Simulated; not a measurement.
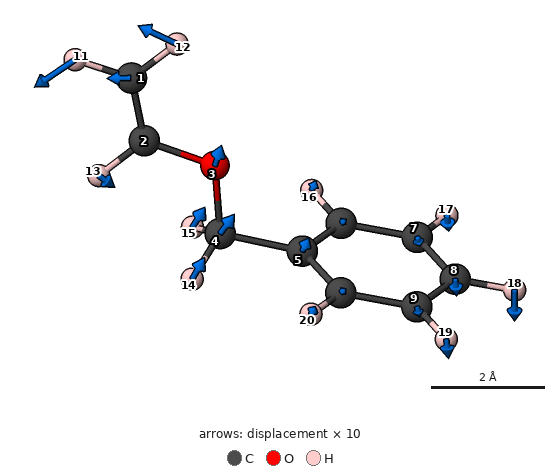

A relaxation of C9H10O. The starting structure is drawn; blue arrows show the displacements, 10 times their true length. The two geometries are superimposed by the best rigid fit.

A ball-and-stick model, seen from a free direction.

The start comes from GFN2-xTB.

Computed with RKS PBE0-D4/def2-TZVP. Set-up: force threshold 0.005 eV/Å; at most 150 steps.

Atoms of which element are displaced furthest, and by how much?

Hydrogen: up to 0.095 Å, against 0.050 Å for carbon.

Describe the change and its energy.

The energy falls by 1.19 kJ/mol in 6 geometry steps. Largest force component: 0.31 eV/Å at the start, 0.0016 eV/Å at the end. The atom that moves furthest after the best rigid fit is an H atom (0.095 Å). Largest moves by element: H 0.095 Å, C 0.050 Å, O 0.047 Å. Near-neighbour distances that change, for instance: C–C 1.505 → 1.495 Å, C–H 1.073 → 1.080 Å, C–O 1.356 → 1.349 Å. The run took about 21 s of wall time on a shared GPU.

Hardware: one NVIDIA H100 GPU, with 6 threads (processor not recorded). The GPU was shared with other jobs. The program was a development build.
